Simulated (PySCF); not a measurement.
C2H12O2Si4

The calculation's input:

```
{"job": {"kind": "nmr", "xc": "BP86", "basis": "pcSseg-1", "pop": false}, "charge": 0, "multiplicity": 1}
C      2.361659    -1.400904     0.643922
C      1.257634    -0.393732     0.665367
O      1.078351     0.386918    -0.307362
O      0.464267    -0.292811     1.615099
Si    -0.490742     1.271819     0.540477
Si     0.233624     3.266534    -0.406487
Si    -2.056191    -0.142594    -0.419065
Si    -1.425022    -2.360721    -0.661240
H      1.983262    -2.311497     0.179791
H      3.194851    -1.028660     0.053801
H      2.676010    -1.631348     1.658229
H     -0.878157     1.638505     1.929078
H     -0.892659     4.205660    -0.345409
H      1.367886     3.937151     0.246251
H      0.605530     3.165029    -1.820572
H     -3.319780    -0.034643     0.332262
H     -2.420677     0.426579    -1.731926
H     -1.018824    -2.973877     0.608000
H     -0.264913    -2.490513    -1.555252
H     -2.456107    -3.236895    -1.224965
```

Command:

```sh
OMP_NUM_THREADS=1 python ens_run.py task.json out
```

Geometry: GFN2-xTB.

Method: PySCF, BP86/pcSseg-1, SCF density, gas phase, non-relativistic.

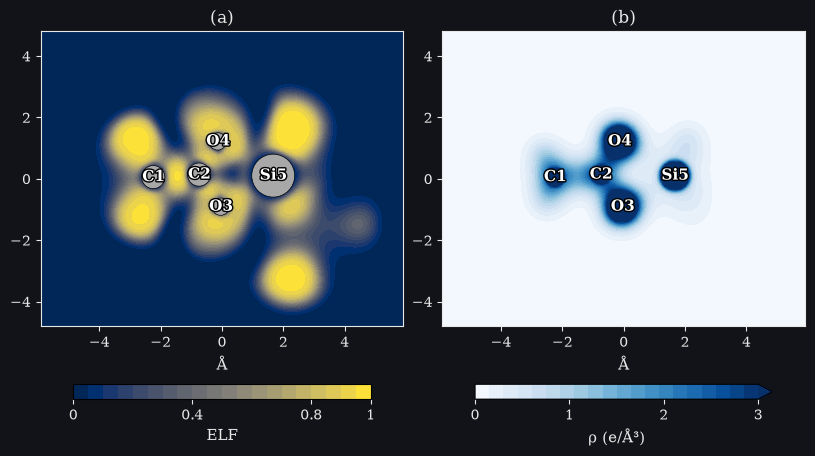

Figure 1. (a) electron localisation function; (b) electron density on the plane of atoms C1, C2 and O3. Grey discs cover the atomic cores in the ELF map.

Question: Read the bonding off the picture.

Answer: Atoms in the plane: C, O and Si. C–O (1.24 Å): the density is about 3.1 e/Å³ at the midpoint; the ELF peaks at about 0.85 between the atoms (a polar covalent bond). C–C (1.49 Å): ρ is about 1.7 e/Å³ halfway; the ELF peaks at about 0.95 between the atoms: a covalent bond. Si–O (1.99 Å): ρ is about 0.56 e/Å³ halfway, with its minimum of 0.46 e/Å³ about 0.8 Å from Si; the ELF peaks at about 0.85 in the valence shell of O, 0.6 Å from its nucleus, and is about 0.65 at the midpoint. The ELF also peaks beside O3 and O4, away from the bonds: lone-pair regions.

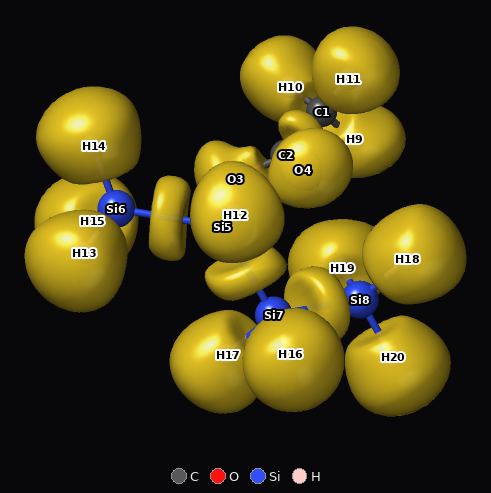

Figure 2. Isosurface of the electron localisation function at 0.75 (yellow), seen at a tilt. Only the valence region is drawn (cores and ρ < 0.01 e/Å³ removed).

Question: Where are the electrons localised?

Answer: The surface consists of one region between bonded C–C atoms (shared pairs), three regions between bonded Si–Si atoms (shared pairs), twelve regions around hydrogen nuclei and two regions on O in which the atom's valence shell and bonds are merged.

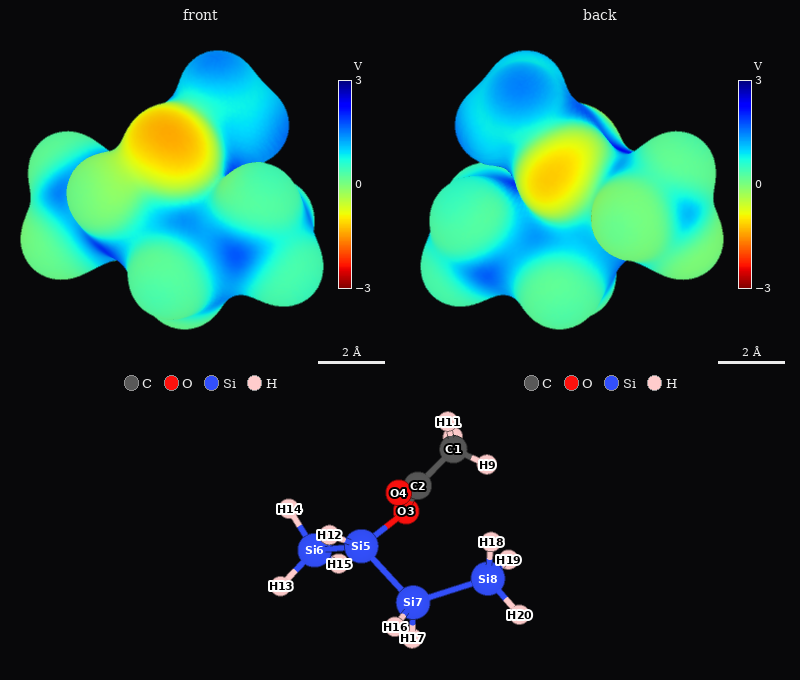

Figure 3. The molecular electrostatic potential painted on the density surface at 0.004 e/bohr³, seen from the front and from behind; the colour scale runs from red (negative) to blue (positive). The bare structure is drawn below in the same view.

Question: Describe the electrostatic potential map.

Answer: The most negative region (about −1.3 V) lies over O4, the most positive (about +2.0 V) over C2, Si5 and Si8. O4 is a likely acceptor of a hydrogen bond.

Question: What dipole moment does the calculation give?

Answer: Its dipole moment is 1.99 D.

Cost: the BP86/pcSseg-1 NMR shielding run behind this (20 atoms in its input) took 59 s of wall time on one thread of Arm Neoverse V2, with a peak memory of 0.89 GiB. The host was shared, so the time is rough.
